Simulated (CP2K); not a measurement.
**Core excitations of borylbenzene**

Wanted: line positions and strengths at the C K edge of borylbenzene.

Calculated with CP2K 2026.2; linear-response TDDFT with core-valence separation, all-electron GAPW.

### Step 1. Set-up

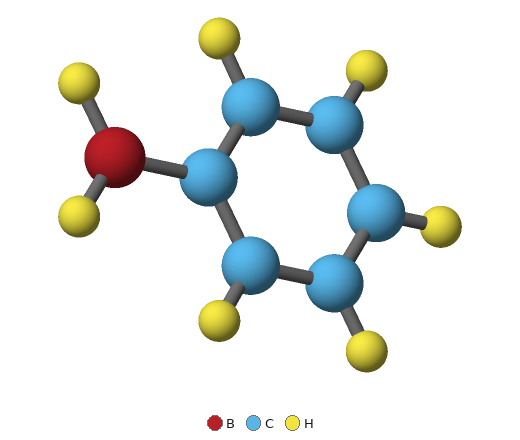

The cell as given, tilted (boron red, carbon blue, hydrogen yellow).

Bond lengths: B1–C2 1.568 Å, C2–C3 1.404 Å, C3–C4 1.399 Å, C4–C5 1.398 Å, C5–C6 1.398 Å, C2–C7 1.404 Å, C6–C7 1.399 Å, B1–H8 1.182 Å, B1–H9 1.182 Å, C3–H10 1.084 Å, C4–H11 1.082 Å, C5–H12 1.082 Å, C6–H13 1.082 Å, C7–H14 1.084 Å. Angles: B1–C2–C3 120.2°, B1–C2–C7 120.2°, C3–C2–C7 119.6°, C2–B1–H8 120.4°, C2–B1–H9 120.4°, H8–B1–H9 119.2°, C2–C3–C4 120.1°, C2–C3–H10 120.7°, C4–C3–H10 119.2°, C3–C4–C5 120.1°, C3–C4–H11 120.0°, C5–C4–H11 119.9°, C4–C5–C6 120.0°, C4–C5–H12 120.0°.

### Step 2. Relaxing the start structure

The start structure is a rough guess, built from the bonding pattern.

File run.inp:

```
&GLOBAL
  PROJECT mol
  RUN_TYPE GEO_OPT
  PRINT_LEVEL LOW
  PREFERRED_DIAG_LIBRARY SCALAPACK
&END GLOBAL
&MOTION
  &GEO_OPT
    OPTIMIZER BFGS
    MAX_ITER 60
    MAX_FORCE 6.0E-4
    MAX_DR 6.0E-3
    RMS_DR 3.0E-3
  &END GEO_OPT
&END MOTION
&FORCE_EVAL
  &DFT
    BASIS_SET_FILE_NAME BASIS_MOLOPT_UZH
    POTENTIAL_FILE_NAME POTENTIAL_UZH
    CHARGE 0
    &MGRID
      CUTOFF 320
      REL_CUTOFF 40
    &END MGRID
    &SCF
      EPS_SCF 1.0E-6
      MAX_SCF 60
    &END SCF
    &XC
      &XC_FUNCTIONAL PBE
      &END XC_FUNCTIONAL
    &END XC
  &END DFT
  &SUBSYS
    &CELL
      ABC 14 14 14
      PERIODIC XYZ
    &END CELL
    &TOPOLOGY
      &CENTER_COORDINATES
      &END CENTER_COORDINATES
    &END TOPOLOGY
    &COORD
      B     2.428600   -0.011900    0.067300
      C     0.861200   -0.004200    0.023900
      C     0.177500    1.050200   -0.601300
      C    -1.220800    1.054900   -0.638800
      C    -1.941200    0.009500   -0.053800
      C    -1.264500   -1.042800    0.569900
      C     0.133700   -1.051700    0.609900
      H     3.045000    0.868200   -0.424900
      H     3.008200   -0.897700    0.592700
      H     0.721400    1.867900   -1.059300
      H    -1.745900    1.869100   -1.121400
      H    -3.023100    0.014800   -0.083800
      H    -1.823500   -1.851600    1.022500
      H     0.643300   -1.874600    1.097200
    &END COORD
    &KIND B
      BASIS_SET TZV2P-MOLOPT-PBE-GTH-q3
      POTENTIAL GTH-PBE-q3
    &END KIND
    &KIND C
      BASIS_SET TZV2P-MOLOPT-PBE-GTH-q4
      POTENTIAL GTH-PBE-q4
    &END KIND
    &KIND H
      BASIS_SET TZV2P-MOLOPT-PBE-GTH-q1
      POTENTIAL GTH-PBE-q1
    &END KIND
  &END SUBSYS
&END FORCE_EVAL
```

Run with:

```console
OMP_NUM_THREADS=2 cp2k.psmp -i run.inp -o run.out
```

Numbers of over 12 decimals in the logs are rounded to 6 here.

The program printed:

```text
 [... set-up and first SCF ...]
    15 DIIS/Diag.  0.41E-06    2.2     0.00000055       -41.0763713504 -3.35E-12
  *** SCF run converged in    15 steps ***
  Electronic density on regular grids:        -34.0000000000       -0.0000000000
  Core density on regular grids:               33.9999999969       -0.0000000031
  Total charge density on r-space grids:       -0.0000000031
  Total charge density g-space grids:          -0.0000000031
  Overlap energy of the core charge distribution:               7.46317e-06
[...]
Total charge density on r-space grids:       -0.0000000031
  Total charge density g-space grids:          -0.0000000031
  Overlap energy of the core charge distribution:               5.82036e-06
  Self energy of the core charge distribution:                -95.888825
  Core Hamiltonian energy:                                     30.378962
  Hartree energy:                                              38.371495
  Exchange-correlation energy:                                -13.939559
  Total energy:                                               -41.077921
 ENERGY| Total FORCE_EVAL ( QS ) energy [hartree]            -41.077921
```

Elapsed: 2.8 min, on 2 threads of Arm Neoverse V1, shared host; peak memory 1.5 GiB; 4.7 min of CPU time.

The optimisation converged. Bond lengths (Å): B1–C2 1.535, C2–C3 1.416, C2–C7 1.416, C3–C4 1.394, C4–C5 1.400, C5–C6 1.400, C6–C7 1.394, B–H 1.200, C–H 1.090.

### Step 3. C K edge, PBEh(45%), aug-cc-pVDZ

One atom of each bonding pattern is excited: C2 (bonded to B and 2 C), C3 (bonded to 2 C and H), counted 2 times, C4 (bonded to 2 C and H), counted 2 times and C5 (bonded to 2 C and H).

File run.inp:

```
&GLOBAL
  PROJECT mol
  RUN_TYPE ENERGY
  PRINT_LEVEL LOW
  PREFERRED_DIAG_LIBRARY SCALAPACK
&END GLOBAL
&FORCE_EVAL
  &DFT
    BASIS_SET_FILE_NAME EMSL_BASIS_SETS
    POTENTIAL_FILE_NAME POTENTIAL
    AUTO_BASIS RI_XAS MEDIUM
    CHARGE 0
    &MGRID
      CUTOFF 300
      REL_CUTOFF 50
      NGRIDS 5
    &END MGRID
    &QS
      METHOD GAPW
    &END QS
    &POISSON
      PERIODIC NONE
      PSOLVER WAVELET
    &END POISSON
    &SCF
      SCF_GUESS ATOMIC
      EPS_SCF 1.0E-07
      MAX_SCF 60
    &END SCF
    &XC
      &XC_FUNCTIONAL
        &HYB_GGA_XC_PBEH
          _BETA 0.45
        &END HYB_GGA_XC_PBEH
      &END XC_FUNCTIONAL
      &HF
        FRACTION 0.45
        &MEMORY
          MAX_MEMORY 4800
        &END MEMORY
      &END HF
    &END XC
    &XAS_TDP
      &DONOR_STATES
        DEFINE_EXCITED BY_INDEX
        ATOM_LIST 2 3 4 5
        STATE_TYPES 1s 1s 1s 1s
        N_SEARCH 7
        LOCALIZE
      &END DONOR_STATES
      TAMM_DANCOFF T
      N_EXCITED 30
      GRID C 150 200
      &KERNEL
        RI_REGION 3
        &XC_FUNCTIONAL
          &HYB_GGA_XC_PBEH
            _BETA 0.45
          &END HYB_GGA_XC_PBEH
        &END XC_FUNCTIONAL
        &EXACT_EXCHANGE
          FRACTION 0.45
        &END EXACT_EXCHANGE
      &END KERNEL
    &END XAS_TDP
    &LOCALIZE
    &END LOCALIZE
  &END DFT
  &SUBSYS
    &CELL
      ABC 15 15 15
      PERIODIC NONE
    &END CELL
    &TOPOLOGY
      &CENTER_COORDINATES
      &END CENTER_COORDINATES
    &END TOPOLOGY
    &COORD
      B     2.418472   -0.011805    0.067168
      C     0.884353   -0.004913    0.023910
      C     0.172784    1.048049   -0.600258
      C    -1.220965    1.058014   -0.640921
      C    -1.939841    0.009559   -0.053664
      C    -1.266169   -1.046530    0.571889
      C     0.127731   -1.049606    0.608426
      H     3.042979    0.882864   -0.433120
      H     3.006109   -0.911899    0.601041
      H     0.733957    1.864494   -1.057202
      H    -1.752619    1.877080   -1.125848
      H    -3.030392    0.015483   -0.084219
      H    -1.831648   -1.859749    1.027307
      H     0.655249   -1.871042    1.095489
    &END COORD
    &KIND B
      BASIS_SET aug-cc-pVDZ
      POTENTIAL ALL
    &END KIND
    &KIND C
      BASIS_SET aug-cc-pVDZ
      POTENTIAL ALL
    &END KIND
    &KIND H
      BASIS_SET aug-cc-pVDZ
      POTENTIAL ALL
    &END KIND
  &END SUBSYS
&END FORCE_EVAL
```

The program printed:

```text
[banner, memory and clock lines left out]
 [... set-up lines ...]
 [... banner ...]
 TOTAL NUMBERS AND MAXIMUM NUMBERS
  Total number of            - Atomic kinds:                                   3
                             - Atoms:                                         14
                             - Shell sets:                                    91
                             - Shells:                                        98
                             - Primitive Cartesian functions:                168
                             - Cartesian basis functions:                    238
                             - Spherical basis functions:                    224
  Maximum angular momentum of the orbital basis functions:                     2
 SCF PARAMETERS         Density guess:                                    ATOMIC
                        max_scf:                                              60
                        max_scf_history:                                       0
                        max_diis:                                              4
                        eps_scf:                                        1.00E-07
                        eps_scf_history:                                0.00E+00
                        eps_diis:                                       1.00E-01
                        eps_eigval:                                     1.00E-05
                        level_shift [a.u.]:                             0.000000
                        Mixing method:                           DIRECT_P_MIXING
                        No outer SCF
 Extrapolation method: initial_guess
 Number of electrons:                                                         48
 Number of occupied orbitals:                                                 24
 Number of molecular orbitals:                                                24
 Number of orbital functions:                                                224
 Number of independent orbital functions:                                    224
 SCF WAVEFUNCTION OPTIMIZATION
  Step     Update method      Time    Convergence         Total energy    Change
     1 P_Mix/Diag. 0.40E+00   28.4     8.29989415      -259.4629150194 -2.59E+02
     2 P_Mix/Diag. 0.40E+00    6.0     4.86390614      -258.3839233125  1.08E+00
     3 P_Mix/Diag. 0.40E+00    6.1     2.94986978      -257.9002544826  4.84E-01
     4 P_Mix/Diag. 0.40E+00    5.9     1.82080370      -257.6723807862  2.28E-01
     5 P_Mix/Diag. 0.40E+00    5.9     1.13124163      -257.5588711018  1.14E-01
     6 P_Mix/Diag. 0.40E+00    5.8     0.70395202      -257.4993976249  5.95E-02
     7 P_Mix/Diag. 0.40E+00    5.9     0.43760478      -257.4669308782  3.25E-02
     8 P_Mix/Diag. 0.40E+00    5.9     0.27141598      -257.4486548432  1.83E-02
     9 P_Mix/Diag. 0.40E+00    6.0     0.16787365      -257.4381421922  1.05E-02
    10 P_Mix/Diag. 0.40E+00    5.9     0.10352070      -257.4320061057  6.14E-03
    11 P_Mix/Diag. 0.40E+00    6.1     0.06363978      -257.4283898682  3.62E-03
    12 DIIS/Diag.  0.36E-03    5.9     0.03958441      -257.4262452833  2.14E-03
    13 DIIS/Diag.  0.89E-05    5.9     0.00004784      -257.4230687412  3.18E-03
    14 DIIS/Diag.  0.22E-05    5.8     0.00003305      -257.4230687414 -1.97E-10
    15 DIIS/Diag.  0.94E-06    5.8     0.00001281      -257.4230687414 -1.27E-11
    16 DIIS/Diag.  0.36E-06    5.9     0.00000334      -257.4230687414 -2.33E-12
    17 DIIS/Diag.  0.54E-07    5.9     0.00000037      -257.4230687414 -6.82E-13
    18 DIIS/Diag.  0.59E-07    5.9     0.00000010      -257.4230687414  3.41E-13
  *** SCF run converged in    18 steps ***
  Electronic density on regular grids:        -34.9577820853       13.0422179147
  Core density on regular grids:               48.0000000000       -0.0000000000
  Hard and soft densities (Lebedev):         -285.2707374140     -272.2285188168
  Total Rho_soft + Rho1_hard - Rho1_soft      -48.0000006826
  Total charge density (r-space):              -0.0000006826
  Total Rho_soft + Rho0_soft (g-space):        -0.0000007694
  Overlap energy of the core charge distribution:               2.16768e-05
  Self energy of the core charge distribution:               -200.802135
  Core Hamiltonian energy:                                    -47.235481
  Hartree energy:                                              83.198673
  Exchange-correlation energy:                                 -8.585454
  Hartree-Fock Exchange energy:                               -16.853174
  GAPW| Exc from hard and soft atomic rho1:                   -13.465096
  GAPW| local Eh = 1 center integrals:                        -53.680423
  Total energy:                                              -257.423069
  !===========================================================================!
  !                              XAS TDP                                      !
  !    Starting TDDFPT driven X-rays absorption spectroscopy calculations     !
  !===========================================================================!
  # Create and initialize the XAS_TDP environment
 LOCALIZE| The spread relative to a set of orbitals is computed
 LOCALIZE| Orbitals to be localized: Those with index between          1 and        7
 LOCALIZE| Spread defined by the Berry phase operator
 LOCALIZE| Optimal unitary transformation generated by Jacobi algorithm
  XAS_TDP| Reference calculation: Restricted Closed-Shell Kohn-Sham
  XAS_TDP| Tamm-Dancoff Approximation (TDA): On
  XAS_TDP| Transition Dipole Representation: VELOCITY
  XAS_TDP| EPS_PGF_XAS: 1.0E-05 (= EPS_PGF_ORB)
  XAS_TDP| EPS_FILTER: 1.0E-10
  XAS_TDP| Radial Grid(s) Info: Kind,  na,  nr
                                   C, 150, 200
  XAS_TDP| RI Region's Radius:  3.00 Ang
  XAS_TDP| XC Kernel Functional(s) used for the kernel:
 [... set-up lines ...]
  XAS_TDP| Exact Exchange Kernel: Yes
  EXACT_EXCHANGE| Scale: 0.450
  EXACT_EXCHANGE| Potential : Coulomb
  EXACT_EXCHANGE| EPS_SCREENING: 1.0E-08
  XAS_TDP| Overlap matrix occupation:  1.00
  # Localizing core orbitals for better identification
    Spread Functional     sum_in -w_i ln(|z_in|^2)    sum_in w_i(1-|z_in|^2)
                          sum_in w_i(1-|z_in|^2)/n
    Initial Spread (Berry) :                 8.0674696404        7.8374291606
                                             1.1196327372
    Localization by iterative Jacobi rotation
    Localization  for spin   1 converged in      3 iterations
    Spread Functional     sum_in -w_i ln(|z_in|^2)    sum_in w_i(1-|z_in|^2)
                          sum_in w_i(1-|z_in|^2)/n
    Total Spread (Berry) :                   0.7364052808        0.7357555914
                                             0.1051079416
  # Diagonalize localized MOs wrt the KS matrix in the subspace of each excited
    atom for better donor state identification.
  # Assign the relevant subset of the    7  lowest energy MOs to excited atoms
                    Associated    Associated        Distance to   MO spread (Ang^2)
  Spin  MO index    atom index     atom kind    MO center (Ang)   -w_i ln(|z_ij|^2)
     1         1             5             C          3.117E-06           2.757E-02
     1         3             3             C          1.078E-05           2.757E-02
     1         5             4             C          4.442E-06           2.757E-02
     1         6             2             C          6.431E-05           2.757E-02
  # Integrating the xc kernel on the atomic grids ...
      Excited atom, natoms in RI_REGION:
                 2                   11
                 3                   10
                 4                    9
                 5                    9
  # Computing the RI 3-center Coulomb integrals ...
  # Computing the RI 3-center Exchange integrals for batch    1(/   2) of 2 atoms of kind: C
  # Start of calculations for donor state of type 1s for atom   3 of kind C
    The following localized MO(s) have been associated with the donor state(s)
    based on the overlap with the components of a minimal STO basis:
                                             Spin   MO index     overlap(sum)
                                                1          3          0.97479
    The next best overlap for spin 1 is 0.00000 for MO with index    1
    Mulliken population analysis retricted to the associated MO(s) yields:
                                                  Spin  MO index     charge
                                                     1         3      0.973
    Calculations done:
    First singlet XAS excitation energy (eV):                280.716154
  # Start of calculations for donor state of type 1s for atom   4 of kind C
    The following localized MO(s) have been associated with the donor state(s)
    based on the overlap with the components of a minimal STO basis:
                                             Spin   MO index     overlap(sum)
                                                1          5          0.97688
    The next best overlap for spin 1 is 0.00000 for MO with index    1
    Mulliken population analysis retricted to the associated MO(s) yields:
                                                  Spin  MO index     charge
                                                     1         5      0.975
    Calculations done:
    First singlet XAS excitation energy (eV):                281.420918
  # Computing the RI 3-center Exchange integrals for batch    2(/   2) of 2 atoms of kind: C
  # Start of calculations for donor state of type 1s for atom   2 of kind C
    The following localized MO(s) have been associated with the donor state(s)
    based on the overlap with the components of a minimal STO basis:
                                             Spin   MO index     overlap(sum)
                                                1          6          0.97614
    The next best overlap for spin 1 is 0.00000 for MO with index    1
    Mulliken population analysis retricted to the associated MO(s) yields:
                                                  Spin  MO index     charge
                                                     1         6      0.974
    Calculations done:
    First singlet XAS excitation energy (eV):                280.461610
  # Start of calculations for donor state of type 1s for atom   5 of kind C
    The following localized MO(s) have been associated with the donor state(s)
    based on the overlap with the components of a minimal STO basis:
                                             Spin   MO index     overlap(sum)
                                                1          1          0.97679
    The next best overlap for spin 1 is 0.00000 for MO with index    1
    Mulliken population analysis retricted to the associated MO(s) yields:
                                                  Spin  MO index     charge
                                                     1         1      0.975
    Calculations done:
    First singlet XAS excitation energy (eV):                280.886144
  !===========================================================================!
  !     End of TDDFPT driven X-rays absorption spectroscopy calculations      !
  !===========================================================================!
 ENERGY| Total FORCE_EVAL ( QS ) energy [hartree]           -257.423069
```

It took 2.6 min on 2 threads; peak memory 3 GiB.

224 basis functions. The leading line of an atom is its first one with 35 % of the strongest within 2.5 eV of its lowest line over the strength cut. The first lines with a strength over 0.0015, states within 0.01 eV together:

```
                             atom  energy (eV)  states  strength, one atom
         C2 (bonded to B and 2 C)       280.46       1              0.0227
                                        282.65       1              0.0326
                                        285.57       1              0.0016
                                        286.28       1              0.0016
                                        286.79       1              0.0015
                                        287.01       2              0.0017
                                        287.07       1              0.0108
C3 (bonded to 2 C and H), 2 alike       280.72       1              0.0501
                                        282.92       1              0.0046
                                        284.61       1              0.0101
                                        285.48       1              0.0034
                                        286.09       1              0.0019
                                        286.30       1              0.0015
                                        286.69       1              0.0035
C4 (bonded to 2 C and H), 2 alike       281.42       1              0.0484
                                        282.29       1              0.0032
                                        284.27       1              0.0111
                                        285.94       1              0.0053
                                        285.98       1              0.0021
                                        286.76       1              0.0021
                                        287.00       1              0.0045
         C5 (bonded to 2 C and H)       280.89       1              0.0501
                                        284.49       1              0.0116
                                        285.08       1              0.0074
                                        285.73       1              0.0030
                                        286.27       1              0.0016
                                        286.89       1              0.0057
                                        286.98       1              0.0036
```

On this uncorrected scale the thresholds (GW2X ionisation energy less its shift, from the run below) lie at C2 285.7, C3 286.4, C4 286.3 and C5 286.5 eV; lines above them are discretised continuum.

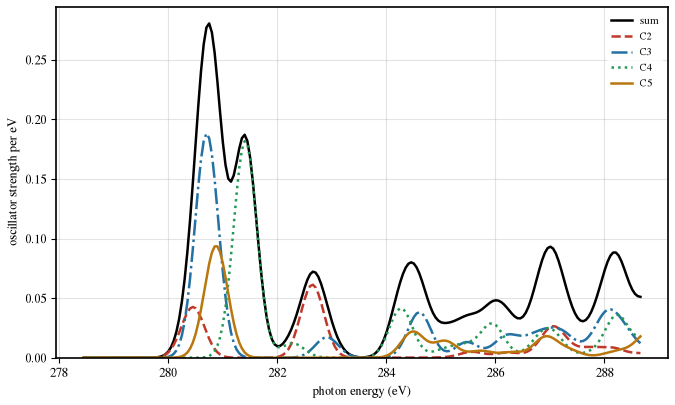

The C K spectrum of all atoms, Gaussian full width 0.5 eV.

(Continued in part 2 of 3.)

[Banner, clock and machine lines of the logs are left out without a mark of their own.]

[Logs are printed without paths, hosts, clocks, repeated set-up lines and the standing remarks that a program may print on its own settings, such as how far it seeks lower states.]

[Hosts, paths, dates, database ids (printed as entryN), source tags and the programs' standing remarks are cut or masked in the printed files.]
